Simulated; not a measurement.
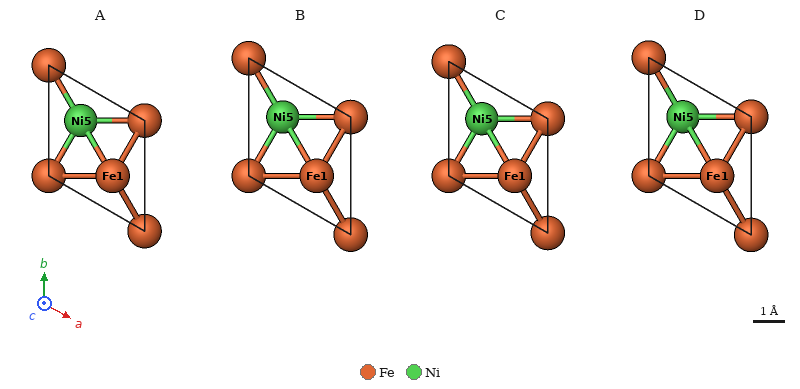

4 geometries from one relaxation of crystalline Fe3Ni2 (a generated structure, set up in P3m1) (coarse preliminary run), in shuffled order. Style: ball-and-stick. Shown: the cell of the calculation, along the c axis.

Level of theory: DFT PBE, scalar-relativistic, plane waves, PAW. (plane-wave cutoff 420 eV; k-point mesh 6 × 6 × 4; occupations gaussian; smearing width 0.1 eV; collinear spin; cell and atoms relaxed; force threshold 0.04 eV/Å; at most 70 steps)

Put them in the order of the run, from the start to the converged end.

Answer. A, C, B, D. They are steps 0, 1, 2, 8, at +238 meV per atom, +87.9 meV per atom, +20.8 meV per atom relative to the last. Over 6 accepted moves (8 points after the start) the energy falls by 238 meV per atom. The largest force component goes from 2 to 0.013 eV/Å. Pressure: 26.26 GPa at the start and −0.04 GPa at the end. At 2 points the geometry stayed and the basis and grid were re-selected for the new cell (energy shift of 2.5 meV per atom at most each time). The largest move relative to the cell is that of a Ni atom, 0.30 Å along −c. By element the largest moves are Ni 0.30 Å, Fe 0.13 Å. Cell: a = b 3.601 → 3.850 Å (+6.9 %), c 5.046 → 4.867 Å (−3.5 %). Volume +10.3 %. Some distances before and after: Fe–Ni 2.371 → 2.695 Å, Fe–Fe 2.650 → 2.419 Å, Fe–Ni 2.254 → 2.453 Å, Fe–Ni 2.080 → 2.267 Å. The space group stays P3m1 (No. 156). The program noted that the starting moments weren't kept. The run may lie on a higher electronic state than the lowest, so the end point isn't shown to be the ground-state structure.

Run time: the PBE cell relaxation behind this (5 atoms in its input) took 2.4 min of wall time on 4 threads of Arm Neoverse V1, with a peak memory of 0.83 GiB. Command: `dft run input.yaml --threads 4 --pin off --max-ram 8192MiB --backend cpu --events-out ev --progress --plain --runs-dir out`. The host was shared, so the time is rough. The program was a development build.
